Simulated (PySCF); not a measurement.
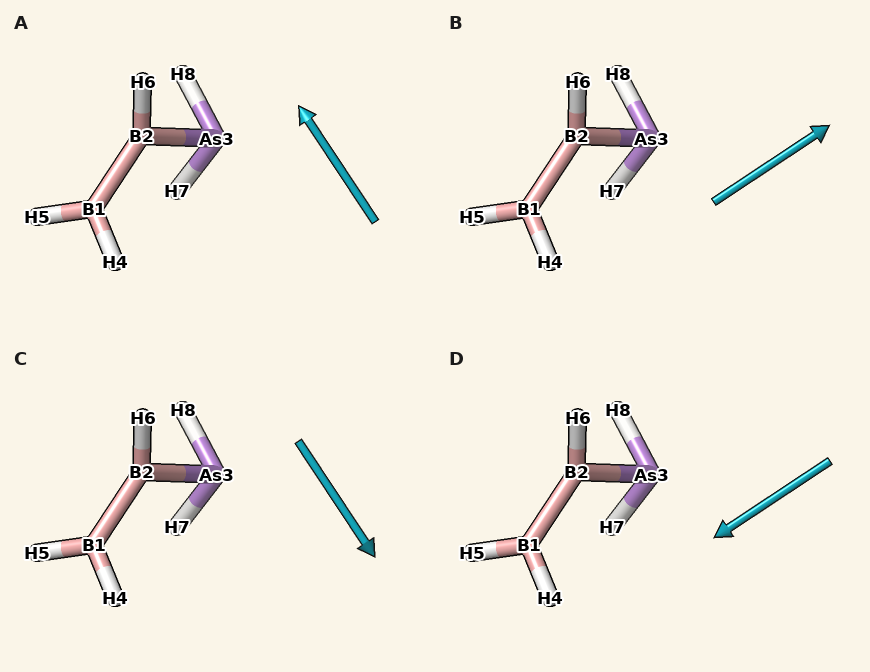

The same molecule four times, each with an arrow. Computed geometry: GFN2-xTB optimisation. No frequency run is at hand to confirm it as a minimum. Level of theory: CAM-B3LYP/def2-SVPD, gas phase (PySCF 2.14.0).

Question: Which arrow points along the dipole moment, from the negative to the positive end?

Answer: A. The dipole moment is 0.38 D; it points from the side of H4 to the side of H6 (the outermost atoms at the two ends).

The geometry is semi-empirical. Around As, B such bond lengths and angles can be off by a tenth of an ångström or more and by several degrees, and values that hang on the shape move with them.

Cost: the TDDFT CAM-B3LYP/def2-SVPD run behind this (8 atoms in its input) took 26 s of wall time on one thread of Intel Xeon at 2.5 GHz, with a peak memory of 0.5 GiB. The host was shared with other jobs, which can slow a run.
